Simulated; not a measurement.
# Sb and Li on Mg(0001), bridge start, 2x2 cell: work function, bands and core levels, part 4 of 6

Wanted: core-level shifts and unfolded surface bands for Sb and Li on Mg(0001), bridge start, 2x2 cell.

DFT, PBE, plane-wave PAW, default files, scalar-relativistic (the session's first sound run).

So far, work function, upper face (eV): step 2 (the clean face) 3.76; step 3 (relaxing the atoms) 3.54; step 4 (layer-resolved bands, DOS and potential) 3.54.

## 5. With spin–orbit coupling

This step: DFT, PBE, plane-wave PAW, default files, with spin-orbit coupling.

Spin–orbit coupling splits and shifts levels of heavy atoms, so the bands are solved again with spinors.

Input file input.yaml:

```yaml
crystal:
  lattice:
    - [6.38, 0.0, 0.0]
    - [3.19, 5.5252420761, 0.0]
    - [0.0, 0.0, 24.835]
  atoms:
    - { symbol: Sb, position: [0.3205756485, -0.1803667908, 0.7031570999] }
    - { symbol: Li, position: [0.8043109782, 0.3081962739, 0.714045718] }
    - { symbol: Mg, position: [-0.0024536118, 0.0054610316, 0.6130155392] }
    - { symbol: Mg, position: [0.506196006, 0.0064897353, 0.6214232779] }
    - { symbol: Mg, position: [0.0031473367, 0.5037316832, 0.6146494784] }
    - { symbol: Mg, position: [0.5051935789, 0.4977038857, 0.612813988] }
    - { symbol: Mg, position: [0.8345664785, 0.3348256232, 0.5093784368] }
    - { symbol: Mg, position: [0.3327198272, 0.3320275299, 0.5117421581] }
    - { symbol: Mg, position: [0.8317617131, 0.8331599183, 0.5117710971] }
    - { symbol: Mg, position: [0.3340193065, 0.8344233832, 0.5100091055] }
    - { symbol: Mg, position: [0.0, 0.0, 0.406482786] }
    - { symbol: Mg, position: [0.5, 0.0, 0.406482786] }
    - { symbol: Mg, position: [0.0, 0.5, 0.406482786] }
    - { symbol: Mg, position: [0.5, 0.5, 0.406482786] }
    - { symbol: Mg, position: [0.833333333, 0.333333333, 0.301993155] }
    - { symbol: Mg, position: [0.333333333, 0.333333333, 0.301993155] }
    - { symbol: Mg, position: [0.833333333, 0.833333333, 0.301993155] }
    - { symbol: Mg, position: [0.333333333, 0.833333333, 0.301993155] }
kpoints:
  mp_grid: { grid: [6, 6, 1] }
  band_path:
    path:
      - [0.6666666666667, 0.3333333333333, 0.0]
      - [0.0, 0.0, 0.0]
      - [0.5, 0.0, 0.0]
      - [0.6666666666667, 0.3333333333333, 0.0]
    npoints: 20
scf:
  occupations: { method: fermi_dirac, width: 0.05 }
  n_extra_bands: 50
hamiltonian:
  xc: pbe
  pseudopotentials: { kind: paw_fr }
output:
  forces: true
  write_potential: true
  volumetric_format: []
  fatbands: true
efield:
  axis: 3
  dipole_correction: true
magnetization:
  noncollinear: true
  spin_orbit: true
```

Started as:

```bash
$ dft run input.yaml --threads 4 --pin off --max-ram 20480MiB --backend cpu --events-out ev --progress --plain --runs-dir out
```

Numbers of over 12 decimals in the logs are rounded to 6 here.

The log of the run:

```text
[...]
non-collinear run that drives no moment, with spin-orbit: no starting moment large enough to seed its density (crystal.atoms[].spin), no starting occupations that ask for one, no magnetisation constraint and no magnetic field, so the semilocal B_xc is pinned to zero
Crystal: 18 atoms, lattice volume = 875.460 Å³
Basis set: ecut = 420 eV, 17255 PW (Γ), exchange–correlation on 90×90×360 points (8 copies of the dense FFT grid, shifted against one another)
Bands: 228, of which v1, the nominal top of the filled ones, is band 178 counted from 1 (177 counted from 0)
Symmetry: 1 space group operations + 1 with time reversal
[...]
k-points: 20 of 36 (time reversal used)
Projection manifold: j_resolved (fully-relativistic pseudo-atomic orbitals)
[...]
SCF iter   1: F=—  HF=-37472.485441 eV  |F-HF|=—  |Δ(HF+E_count)|=         —  Δρ=1.18e-2  dr2=7.89e0  dr2_m=0.00e0 (ungated)  ethr=3.10e-3  |M|=0.00e0 ∫|m|=0.00e0 μB  |m|>n=0.0e0 m-floor=0.0e0 τ_xc=0.0e0  β_m=1.00  p=0.000 e·Å  D=1.73e-8 V/Å  ΔV_dip=-0.00 eV  dr2_dipole=2.71e0  V_vac-E_F(+/−)=4.84/4.84 eV  ⟨swp⟩=10.9  Hψ=25663  notcnv=0  defer=533
[...]
spin=Noncollinear: LDOS preconditioning applied to the charge; magnetization (m_x, m_y, m_z) channels mix plain (no charge-response kernel on spin).
SCF iter   2: F=—  HF=-37471.547258 eV  |F-HF|=—  |Δ(HF+E_count)|=   9.38e-1  Δρ=3.72e-3  dr2=2.48e-1  dr2_m=0.00e0 (ungated)  ethr=3.10e-3  |M|=0.00e0 ∫|m|=0.00e0 μB  |m|>n=0.0e0 m-floor=0.0e0 τ_xc=0.0e0  β_m=0.99  p=0.066 e·Å  D=1.36e-2 V/Å  ΔV_dip=-0.34 eV  dr2_dipole=2.37e-2  V_vac-E_F(+/−)=3.42/3.76 eV  ⟨swp⟩=3.0  Hψ=6478  notcnv=0  defer=638
[...]
SCF iter   9: F=-37471.559342 eV  HF=-37471.559342 eV  |F-HF|=2.29e-9  |Δ(HF+E_count)|=   1.18e-7  Δρ=1.49e-6  dr2=3.37e-8  dr2_m=0.00e0 (ungated)  ethr=5.62e-11  |M|=0.00e0 ∫|m|=0.00e0 μB  |m|>n=0.0e0 m-floor=0.0e0 τ_xc=0.0e0  p=0.043 e·Å  D=8.92e-3 V/Å  ΔV_dip=-0.22 eV  dr2_dipole=2.89e-9  V_vac-E_F(+/−)=3.52/3.75 eV  ⟨swp⟩=24.7  Hψ=37687  notcnv=0
SCF 1 converged in 9 iterations: F = -37471.559342 eV  dr2 = 3.37e-8
[...]
SCF converged after 9 iterations
Magnetization: |M| = 0.0000 μB,  M = (+0.0000, +0.0000, +0.0000) μB
Absolute magnetization: 0.0000 μB (∫|m|)
  site 0: m = (+0.0000, +0.0000, +0.0000) μB, |m| = 0.0000 μB  (R = 1.18 Å)
  site 1: m = (+0.0000, +0.0000, +0.0000) μB, |m| = 0.0000 μB  (R = 1.25 Å)
  site 2: m = (+0.0000, +0.0000, +0.0000) μB, |m| = 0.0000 μB  (R = 1.18 Å)
  site 3: m = (+0.0000, +0.0000, +0.0000) μB, |m| = 0.0000 μB  (R = 1.19 Å)
  site 4: m = (+0.0000, +0.0000, +0.0000) μB, |m| = 0.0000 μB  (R = 1.29 Å)
  site 5: m = (+0.0000, +0.0000, +0.0000) μB, |m| = 0.0000 μB  (R = 1.18 Å)
  site 6: m = (+0.0000, +0.0000, +0.0000) μB, |m| = 0.0000 μB  (R = 1.30 Å)
  site 7: m = (+0.0000, +0.0000, +0.0000) μB, |m| = 0.0000 μB  (R = 1.29 Å)
  site 8: m = (+0.0000, +0.0000, +0.0000) μB, |m| = 0.0000 μB  (R = 1.29 Å)
  site 9: m = (+0.0000, +0.0000, +0.0000) μB, |m| = 0.0000 μB  (R = 1.30 Å)
  site 10: m = (+0.0000, +0.0000, +0.0000) μB, |m| = 0.0000 μB  (R = 1.30 Å)
  site 11: m = (+0.0000, +0.0000, +0.0000) μB, |m| = 0.0000 μB  (R = 1.30 Å)
  site 12: m = (+0.0000, +0.0000, +0.0000) μB, |m| = 0.0000 μB  (R = 1.30 Å)
  site 13: m = (+0.0000, +0.0000, +0.0000) μB, |m| = 0.0000 μB  (R = 1.30 Å)
  site 14: m = (+0.0000, +0.0000, +0.0000) μB, |m| = 0.0000 μB  (R = 1.31 Å)
  site 15: m = (+0.0000, +0.0000, +0.0000) μB, |m| = 0.0000 μB  (R = 1.31 Å)
  site 16: m = (+0.0000, +0.0000, +0.0000) μB, |m| = 0.0000 μB  (R = 1.31 Å)
  site 17: m = (+0.0000, +0.0000, +0.0000) μB, |m| = 0.0000 μB  (R = 1.31 Å)
Free energy (F): -37471.559342 eV
[...]
Internal energy: -37471.480530 eV  (E = F + TS)
E sigma→0 (E₀):  -37471.519936 eV
Entropy (-TS):   -0.078812 eV (-4.378 meV/atom)
Fermi energy:    0.858176 eV
Dipole field:    D = 0.008890 V/Å  (p = 0.043010 e·Å, saw-weighted, corrected)
Work function:   Φ+ = 3.5245 eV   Φ− = 3.7452 eV
[...]
--- Forces (eV/Å), atoms counted from 1 ---
  atom   1  Sb    -0.00103934     0.00162681     0.00829975
  atom   2  Li     0.00117173    -0.00098577    -0.00229176
  atom   3  Mg     0.00230003    -0.00086142    -0.00095840
  atom   4  Mg    -0.00218314    -0.00065937    -0.00199601
  atom   5  Mg     0.00156402    -0.00143955     0.00038498
  atom   6  Mg    -0.00189544     0.00306412     0.00004211
  atom   7  Mg     0.00135582     0.00028647    -0.00028618
  atom   8  Mg    -0.00154224    -0.00140510    -0.00148907
  atom   9  Mg    -0.00252008    -0.00197866    -0.00096300
  atom  10  Mg     0.00293804     0.00059858     0.00325524
  atom  11  Mg    -0.02928933     0.00087909     0.01462110
  atom  12  Mg     0.03029852     0.01758213     0.06561439
  atom  13  Mg     0.01781553     0.01098438     0.11977167
  atom  14  Mg    -0.01419424    -0.02500785     0.01419246
  atom  15  Mg    -0.00199006    -0.00150923    -0.05421242
  atom  16  Mg    -0.00085566    -0.00149277    -0.05093806
  atom  17  Mg    -0.00143386     0.00019284    -0.05094858
  atom  18  Mg    -0.00046758     0.00014737    -0.06213316
  max |Σ_I F_I| component: 3.49e-5 eV/Å
--- Band table (eV; the first three rows and the last of 20) ---
  k-point 0: bands = [... 174 lower, -0.1855, -0.1855, -0.1230, -0.1230, 0.0275, 0.0275, 0.6230, 0.6230, ... 46 higher]
  k-point 1: bands = [... 174 lower, 0.0948, 0.0975, 0.3221, 0.3295, 0.5116, 0.5165, 0.8803, 0.8848, ... 46 higher]
  k-point 2: bands = [... 174 lower, 0.7081, 0.7265, 0.8105, 0.8139, 0.9748, 0.9788, 1.3968, 1.4326, ... 46 higher]
  k-point 19: bands = [... 174 lower, 0.5971, 0.5971, 0.9535, 0.9535, 1.6496, 1.6496, 1.7113, 1.7113, ... 46 higher]
```

It took 52 min on 4 threads of Arm Neoverse V1, shared host; peak memory 15 GiB; 3.5 h of CPU time.

This step gave:

```
free energy               : -37471.5593 eV
energy at zero smearing   : -37471.5199 eV
smearing term TS          : 0.07881 eV
Fermi energy              : 0.8582 eV
work function, upper face : 3.524 eV
```

Electronic bands along the path, in eV, zero at the Fermi level; # counts the bands kept:

```
point    #27    #28    #29    #30    #31    #32    #33    #34
    K  -0.27  -0.25  -0.14  -0.13   0.27   0.28   0.35   0.36
    Γ  -1.04  -1.04  -0.98  -0.98  -0.83  -0.83  -0.23  -0.23
    M  -0.25  -0.25   0.26   0.26   0.60   0.60   0.89   0.89
    K  -0.27  -0.25  -0.14  -0.13   0.27   0.28   0.35   0.36
```

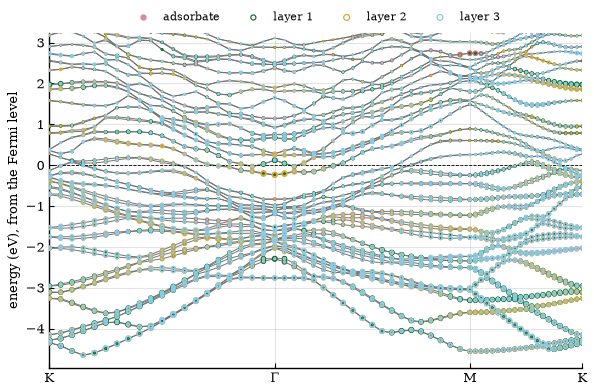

Electronic bands along the path; dots are coloured as in the legend, and their area grows with the weight.

Side by side:

| quantity | this run | base run | difference |
| --- | --- | --- | --- |
| work function, upper face (eV) | 3.524 | 3.5369 | -0.0129 |
| work function, lower face (eV) | 3.7455 | 3.7452 | 3.0e-4 |

Of the bands kept, 10 cross the Fermi level on this path (spinor bands, one electron each).

## 6. A slab without images along the normal

This step: DFT, PBE, plane-wave PAW, default files, scalar-relativistic.

Cutting the Coulomb interaction along the normal removes the images by another route.

Changes to input.yaml since step 5:

```diff
@@ -24,17 +24,11 @@
     - { symbol: Mg, position: [0.333333333, 0.833333333, 0.301993155] }
+  periodic: [true, true, false]
 kpoints:
   mp_grid: { grid: [6, 6, 1] }
-  band_path:
-    path:
-      - [0.6666666666667, 0.3333333333333, 0.0]
-      - [0.0, 0.0, 0.0]
-      - [0.5, 0.0, 0.0]
-      - [0.6666666666667, 0.3333333333333, 0.0]
-    npoints: 20
 scf:
   occupations: { method: fermi_dirac, width: 0.05 }
-  n_extra_bands: 50
+  n_extra_bands: 25
 hamiltonian:
   xc: pbe
-  pseudopotentials: { kind: paw_fr }
+  pseudopotentials: { kind: paw }
 output:
@@ -43,8 +37,12 @@
   volumetric_format: []
-  fatbands: true
-efield:
-  axis: 3
-  dipole_correction: true
-magnetization:
-  noncollinear: true
-  spin_orbit: true
+  dos:
+    projected:
+      site_lists:
+        adsorbate: [0, 1]
+        layer_1: [2, 3, 4, 5]
+        layer_2: [6, 7, 8, 9]
+        layer_3: [10, 11, 12, 13]
+        other_layers: [14, 15, 16, 17]
+    de: 0.05
+    e_range: [-30, 12]
+    method: { smearing: { sigma: 0.15, scheme: gaussian } }
```

The log of the run:

```text
Warning: crystal.periodic: the lattice vector that does not repeat stood 0.000° off the slab's normal, 24.835 Å along it as the deck builds it. The run solves the slab on a vector along the normal, 44.267 Å long, with every atom where it was (on the deck's vector they left 14.60 Å outside them, and the widest stretch free of ions among them is 2.59 Å). A fractional position that the run reports is one of the run's ce [...]
crystal.periodic: the lattice vector that does not repeat stood 0.000° off the slab's normal, 24.835 Å along it as the deck builds it. The run solves the slab on a vector along the normal, 44.267 Å long, with every atom where it was (on the deck's vector they left 14.60 Å outside them, and the widest stretch free of ions among them is 2.59 Å). A fractional position that the run reports is one of the run's cell, which [...]
[...]
Crystal: 18 atoms, lattice volume = 1560.446 Å³
Basis set: ecut = 420 eV, 30675 PW (Γ), exchange–correlation on 90×90×600 points (8 copies of the dense FFT grid, shifted against one another)
Bands: 114, of which v1, the nominal top of the filled ones, is band 89 counted from 1 (88 counted from 0)
Symmetry: 1 space group operations
[...]
k-points: 20 of 36 (time reversal used)
[...]
SCF iter   1: F=—  HF=-37468.503829 eV  |F-HF|=—  |Δ(HF+E_count)|=         —  Δρ=9.30e-4  dr2=1.97e-1  ethr=1.77e-3  ⟨swp⟩=15.0  Hψ=14872  notcnv=0  defer=156
[...]
SCF iter   7: F=-37468.489711 eV  HF=-37468.489711 eV  |F-HF|=1.78e-8  |Δ(HF+E_count)|=   1.12e-7  Δρ=1.47e-6  dr2=8.32e-8  ethr=5.62e-11  ⟨swp⟩=32.1  Hψ=24242  notcnv=0
SCF 1 converged in 7 iterations: F = -37468.489711 eV  dr2 = 8.32e-8
[...]
SCF converged after 7 iterations
Free energy (F): -37468.489711 eV
[...]
Internal energy: -37468.410763 eV  (E = F + TS)
E sigma→0 (E₀):  -37468.450237 eV
Entropy (-TS):   -0.078949 eV (-4.386 meV/atom)
Fermi energy:    -3.641293 eV
[...]
--- Forces (eV/Å), atoms counted from 1 ---
  atom   1  Sb    -0.00116855     0.00163826    -0.00586430
  atom   2  Li     0.00099631    -0.00113537     0.00045485
  atom   3  Mg     0.00556904    -0.00256400     0.00240117
  atom   4  Mg    -0.00567548    -0.00268515     0.00113217
  atom   5  Mg     0.00226879    -0.00101851     0.00009914
  atom   6  Mg    -0.00171998     0.00672482     0.00343208
  atom   7  Mg     0.00179552     0.00053771     0.00000440
  atom   8  Mg    -0.00215494    -0.00108653    -0.00054139
  atom   9  Mg    -0.00254557    -0.00267141    -0.00001544
  atom  10  Mg     0.00266924     0.00044086     0.00154822
  atom  11  Mg    -0.02968474     0.00167688     0.01447932
  atom  12  Mg     0.03075573     0.01784671     0.06583220
  atom  13  Mg     0.01744824     0.01077132     0.12065371
  atom  14  Mg    -0.01370169    -0.02575054     0.01404416
  atom  15  Mg    -0.00198064    -0.00151488    -0.05356986
  atom  16  Mg    -0.00093247    -0.00148838    -0.05081813
  atom  17  Mg    -0.00145831     0.00012902    -0.05082647
  atom  18  Mg    -0.00049751     0.00014123    -0.06249819
  max |Σ_I F_I| component: 5.24e-5 eV/Å
--- Band table (eV; the first three rows and the last of 20) ---
  k-point 0: bands = [... 85 lower, -4.7801, -4.7602, -4.6832, -4.6229, -4.4769, -3.8771, -3.5190, -3.4032, ... 21 higher]
  k-point 1: bands = [... 85 lower, -4.5917, -4.5315, -4.4045, -4.1749, -3.9856, -3.6165, -3.3709, -3.3040, ... 21 higher]
  k-point 2: bands = [... 85 lower, -4.4070, -4.0840, -3.7841, -3.6895, -3.5232, -3.0853, -2.8348, -2.6102, ... 21 higher]
  k-point 19: bands = [... 85 lower, -4.3483, -4.2361, -3.9061, -3.5452, -2.8379, -2.7989, -2.2203, -2.0627, ... 21 higher]
  the weakly bound empty levels are not read free of the cell's end (no_gap_told)
```

It took 2.3 min on 4 threads; peak memory 5 GiB; 9.1 min of CPU time.

This step gave:

| Item | Value |
| --- | --- |
| free energy | -37468.4897 eV |
| energy at zero smearing | -37468.4502 eV |
| smearing term TS | 0.07895 eV |
| Fermi energy | -3.641 eV |
| work function, upper face | 3.537 eV |
| work function, lower face | 3.746 eV |

The DOS has structure finer than the step of the table below, so its rows give means over 2.5 eV, whole bins alone (the curve runs from -30.0 to 4.03 eV). Peaks (eV: height): total -28.18: 35.5, -8.68: 7.10, 0.03: 9.53; Mg 3s -4.88: 5.08, -4.08: 6.45, -2.98: 5.73, -2.48: 5.59; Mg 3p* 0.03: 5.71, 1.62: 8.22; Sb 5p -2.17: 2.08, -1.27: 2.11, 0.82: 0.540; Sb 5s -8.68: 5.86.

* holds the states left over by the projection beside any projected weight of its own, shared among the starred shells. DOS against E, zero at the Fermi level; means over each step; 7 of 8 lines; values in states/eV/cell:

```csv
E (eV),total,Mg 3s,Mg 3p*,Sb 5p,Sb 5s,Li 2p*,Li 2s
-27.5,4.00,4.9e-4,0,1.3e-5,0,0,1.1e-4
-25.0,0,0,0,0,0,0,0
-22.5,0,0,0,0,0,0,0
-20.0,0,0,0,0,0,0,0
-17.5,0,0,0,0,0,0,0
-15.0,0,0,0,0,0,0,0
-12.5,0,0,0,0,0,0,0
-10.0,0.205,0.0253,8.3e-4,0.00216,0.168,5.1e-5,0.00846
-7.5,0.802,0.275,0.00313,0.00638,0.495,1.9e-4,0.0217
-5.0,3.38,3.16,0.0827,0.0589,0.0518,0.00514,0.0158
-2.5,6.68,4.33,1.01,1.14,0.0383,0.0630,0.102
0.0,8.18,2.49,4.48,0.800,0.0149,0.280,0.121
2.5,10.8,1.37,8.29,0.221,0.0223,0.518,0.426
```

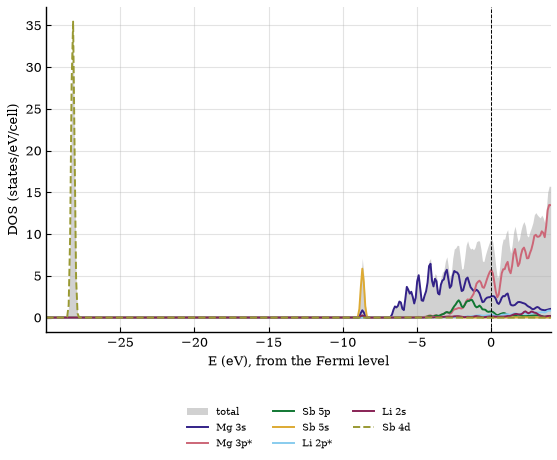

DOS against E.

The planar mean, electrostatic potential oscillates, so the rows of the table below give means over windows of 2.51 Å about each position, cut where the curve ends. Its maxima inside the range that stand out by 2 % of the span (Å: eV): 8.9: 0.898, 11.4: 0.947, 14.0: 0.941, 16.5: 0.467. Its minima: 7.5: -11.9, 10.0: -11.7, 12.7: -11.9, 15.3: -11.6, 17.6: -1.70.

From the Fermi level. The planar mean, electrostatic potential by z; means over each step:

```csv
z (Å),"planar mean, electrostatic potential (eV)"
1.25,3.75
3.76,3.72
6.27,-0.845
8.79,-3.89
11.29,-3.91
13.80,-3.91
16.31,-3.46
18.82,1.80
21.33,3.53
23.84,3.54
26.35,3.54
28.86,3.54
31.37,3.54
33.88,3.57
36.40,3.74
38.91,3.75
41.41,3.75
43.92,3.75
```

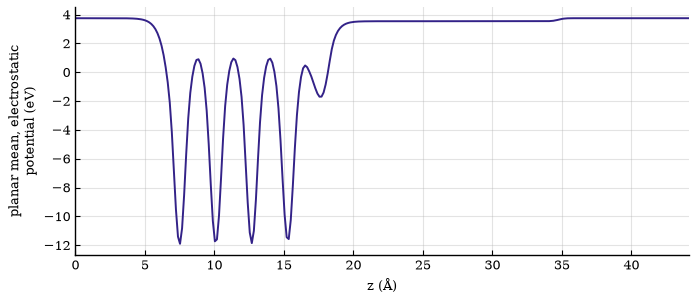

Planar mean, electrostatic potential, plotted against z.

The two runs compared:

```csv
quantity,this run,base run,difference
"work function, upper face (eV)",3.537,3.5369,1.0e-4
"work function, lower face (eV)",3.7456,3.7452,4.0e-4
```

The work function move by 0.00 eV at most against the base run, and the converged energy is the same to the last digits.

[end of part 4 of 6]

[Logs are printed without paths, hosts, clocks, repeated set-up lines and the standing remarks that a program may print on its own settings, such as how far it seeks lower states.]

[Hosts, paths, dates, database ids (printed as entryN), source tags and the programs' standing remarks are cut or masked in the printed files.]

[Maps of the electrostatic potential energy from the program leave out the sawtooth potential of an applied field or a dipole correction, so their vacuum need not be flat; work functions include it.]
